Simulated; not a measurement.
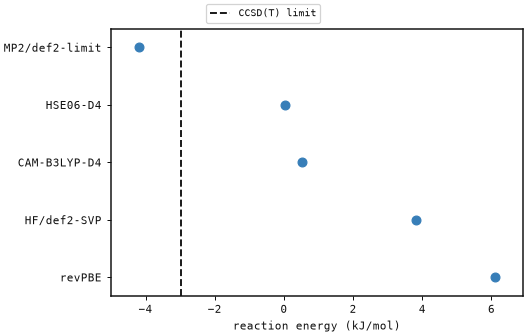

Electronic reaction energy of CH₄OSn ([CH3][Sn][OH]) [singlet] + CH₄O (CO) → C₂H₆OSn (C[O][Sn][CH3]) [singlet] + H₂O (O) (SMILES in brackets) at several levels (functionals in def2-TZVPP unless a basis is named), isolated molecules at PBE0-D4 triple-zeta geometries, minima by their frequencies, no zero-point or thermal terms. The line is frozen-core CCSD(T) at the basis limit (MP2 extrapolated from triple and quadruple zeta, plus CCSD(T) less MP2 in a smaller set). No dispersion term is added to revPBE. The distance of HF/def2-SVP to the limit includes basis error. Core potentials past Kr.

Question: What range do the values span, the line included?

Answer: From −4.2 kJ/mol (MP2/def2-limit) to 6.1 kJ/mol (revPBE).

Question: What do zero-point energy and temperature add?

Answer: Zero-point change −4.5 kJ/mol; at 298.15 K and 1 bar the CCSD(T) limit plus thermal terms gives an enthalpy of reaction of −4.5 and a free energy of −1.2 kJ/mol (harmonic PBE0-D4 modes, ideal gas).

Known limits of this run: outer-core shells are correlated without core-valence functions, which makes the correlated values less sure; spin-orbit coupling is left out, and with Sn it can shift these values; one conformer of each flexible molecule.
